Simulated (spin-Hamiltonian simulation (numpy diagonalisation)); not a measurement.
# Magnetometry of isolated spins: V²⁺

Computed from a spin Hamiltonian for V²⁺ in a powder, as isolated centres without exchange between them. Spin S = 3/2; g = 1.9839, 1.9824 and 1.9802 along x, y and z; D = 3690 MHz. χ is taken as moment over field at 0.5 T.

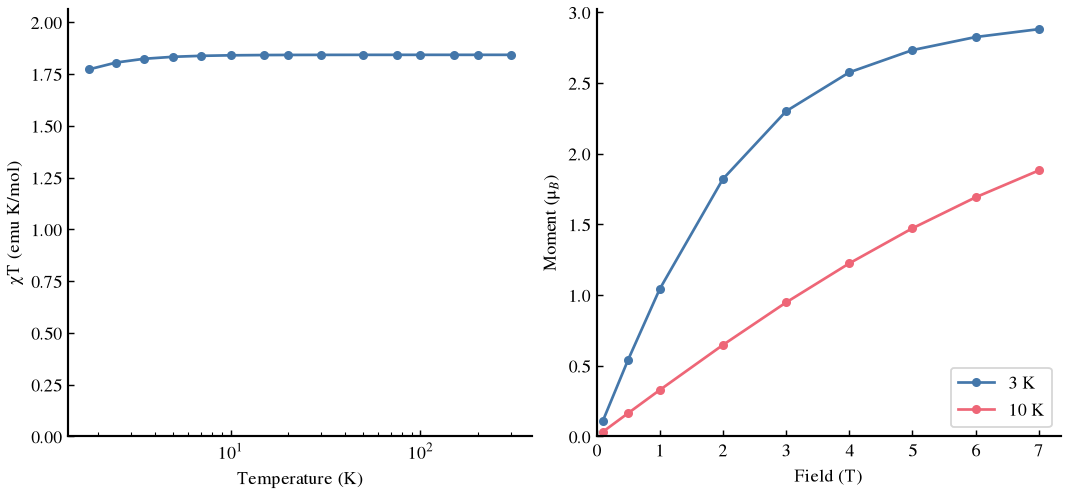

At 300 K χT is 1.842 emu K/mol, an effective moment of 3.84 μ_B. Free spins with S = 3/2 and these g values give the same: N_A μ_B² g² S(S + 1)/3k_B = 1.842. On cooling to 1.8 K it falls by 3.8 %. The field of 0.5 T used here begins to saturate the spins at such temperatures, which accounts for it. At 3 K and 7 T the moment is 2.88 μ_B, close to the saturation value g S = 2.97 μ_B.
